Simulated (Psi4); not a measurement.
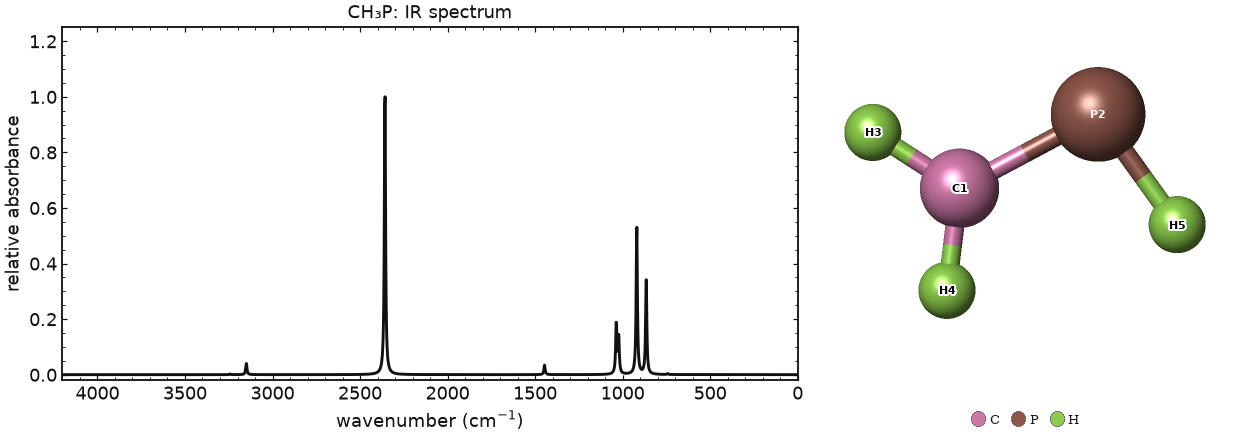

Infrared spectrum of CH₃P (phosphethene), SMILES C=P. Unscaled harmonic wavenumbers and double-harmonic intensities, PBE0/def2-TZVP (dispersion D3(BJ)) in Psi4 1.11, at a geometry relaxed at this level, isolated molecule. Lorentzian lines of 8 cm⁻¹ full width. Close modes add up in the curve.

### Which lines are the most intense?

2357.7 cm⁻¹ (85.3 km/mol), 919.2 cm⁻¹ (44.1 km/mol) and 865.2 cm⁻¹ (27.7 km/mol).

### List the modes.

```csv
cm⁻¹,km/mol
743.0,0.3
865.2,27.7
919.2,44.1
1022.7,11.1
1036.3,15.3
1446.0,2.8
2357.7,85.3
3149.3,3.3
3243.3,0.2
```

The Psi4 run behind this (5 atoms in its input) took 1.9 min (wall time) on one thread of Intel Xeon Platinum 8375C (Ice Lake). The host was shared with other jobs, which can slow a run.
